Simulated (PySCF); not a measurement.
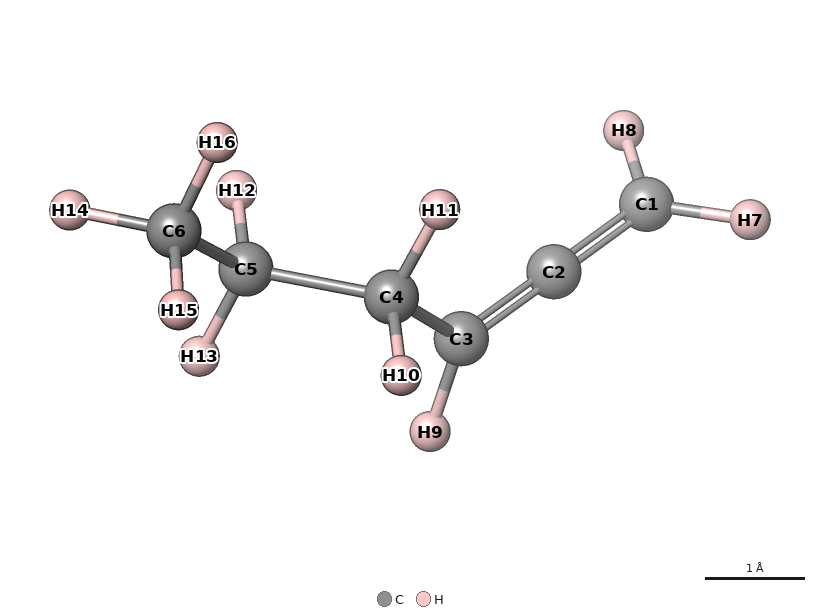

Orthographic view. Distant atoms are faded towards the background colour. The geometry was computed by an optimisation with PBE0-D3(BJ)/def2-SVP. No frequency run is at hand to confirm it as a minimum.

Write a MOL file (V2000) with the atoms in numerical order, bonds sorted by atom number with the orders drawn, and coordinates in the frame of the picture: x right, y up, z towards the viewer, origin at the mean position.

```
C6H10
                    3D

 16 15  0  0  0  0  0  0  0  0999 V2000
    2.7600    0.5800   -1.9300 C   0  0  0  0  0  0  0  0  0  0  0  0
    1.8100   -0.1000   -1.3400 C   0  0  0  0  0  0  0  0  0  0  0  0
    0.8700   -0.7800   -0.7400 C   0  0  0  0  0  0  0  0  0  0  0  0
    0.1600   -0.3600    0.5100 C   0  0  0  0  0  0  0  0  0  0  0  0
   -1.3300   -0.0700    0.2800 C   0  0  0  0  0  0  0  0  0  0  0  0
   -2.0600    0.3100    1.5600 C   0  0  0  0  0  0  0  0  0  0  0  0
    3.8100    0.4300   -1.6900 H   0  0  0  0  0  0  0  0  0  0  0  0
    2.5200    1.3400   -2.6900 H   0  0  0  0  0  0  0  0  0  0  0  0
    0.5500   -1.7300   -1.2000 H   0  0  0  0  0  0  0  0  0  0  0  0
    0.2500   -1.1600    1.2700 H   0  0  0  0  0  0  0  0  0  0  0  0
    0.6500    0.5300    0.9300 H   0  0  0  0  0  0  0  0  0  0  0  0
   -1.4200    0.7300   -0.4700 H   0  0  0  0  0  0  0  0  0  0  0  0
   -1.8000   -0.9600   -0.1700 H   0  0  0  0  0  0  0  0  0  0  0  0
   -3.1200    0.5300    1.3600 H   0  0  0  0  0  0  0  0  0  0  0  0
   -2.0200   -0.4900    2.3100 H   0  0  0  0  0  0  0  0  0  0  0  0
   -1.6200    1.2200    2.0100 H   0  0  0  0  0  0  0  0  0  0  0  0
  1  2  2  0
  1  7  1  0
  1  8  1  0
  2  3  2  0
  3  4  1  0
  3  9  1  0
  4  5  1  0
  4 10  1  0
  4 11  1  0
  5  6  1  0
  5 12  1  0
  5 13  1  0
  6 14  1  0
  6 15  1  0
  6 16  1  0
M  END
```

Timing: the PBE0-D3(BJ)/def2-SVP geometry optimisation behind this (16 atoms in its input) took 25 s (wall time) on one thread (processor not recorded).
